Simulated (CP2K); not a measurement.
# Core excitations of trichlorofluoromethane at the C K edge

The C K edge of one free molecule of trichlorofluoromethane (CCl₃F), computed by linear-response time-dependent DFT in CP2K (PBE with 45 % exact exchange, aug-pc-1 basis) at a relaxed geometry; the core level is corrected by the GW2X method. Each line is drawn as a Gaussian of 0.4 eV full width. The dashed line marks the ionisation threshold.

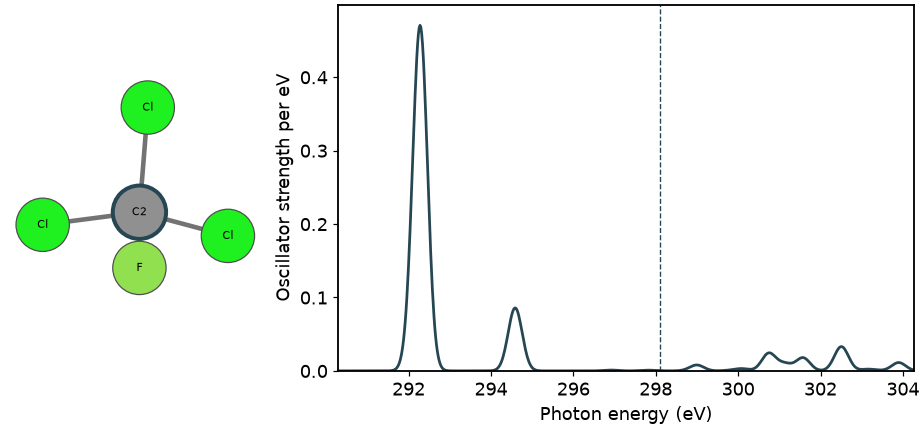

The first maximum lies at 292.3 eV, 5.8 eV below the threshold at 298.1 eV. C 1s lines computed in this way lie anywhere from about right to 2.5 eV too high, depending on the molecule; vibrations are left out. Lines above the threshold stand for a continuum and depend on the basis set.

Cost of the run (CP2K, core-level spectrum, PBEh(45%), all-electron, CCl3F, 5 atoms, basis aug-pc-1): 17 s of wall time on 2 threads of Arm Neoverse V2, shared host.
